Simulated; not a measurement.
# States across TiC/AlN/TiC

The density of states of TiC/AlN/TiC, layer by layer along the current (PBE). Dotted lines bound the barrier, the dashed one is the Fermi level; the scale's end colour stands for higher values too. The parts are TiC rock salt (111), AlN wurtzite (0001) and TiC rock salt (111). To fit on one net, parts of the stack are strained in the plane by up to 2.2 %. The stack stands between vacuum, so its outermost layers are free surfaces.

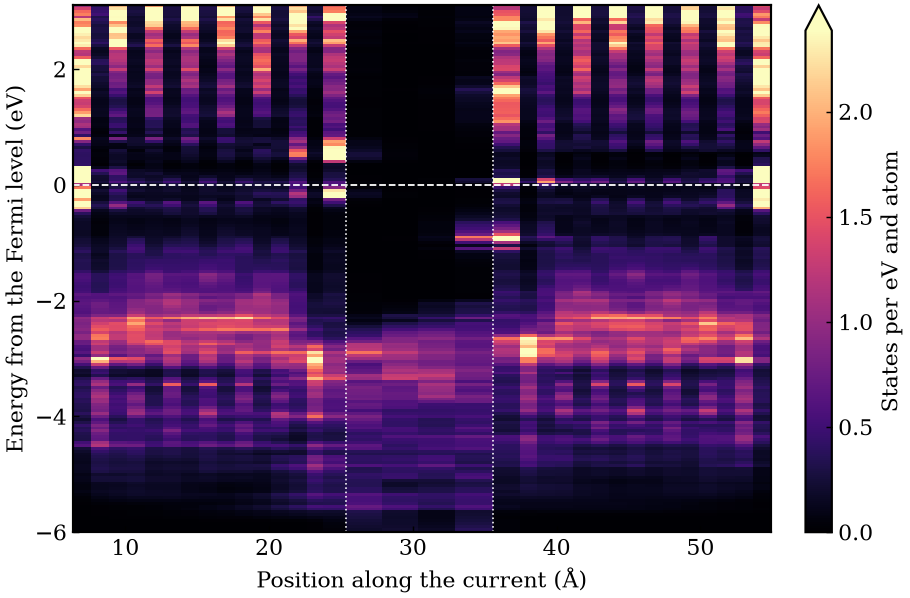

Within 0.15 eV of the Fermi level the layers inside the left electrode have 0.078 to 0.31 (C) and 0.15 to 0.58 (Ti) states per eV and atom and those inside the right one 0.17 to 0.37 (C) and 0.16 to 0.88 (Ti); the barrier's first layer has 0.043 (Al/N), its last one 0.11 (Al/N), and those between them 0.0065 to 0.012. Only some of the empty bands were computed, so the map stops below the last of them and may lack states near its top.

Measured cost: 3 min on 4 threads of Arm Neoverse V1, shared host (SCF, transmission and DOS, PBE, Ti8Al2C7N2, 38 atoms, k-mesh 12×12×1, cutoff 420 eV).
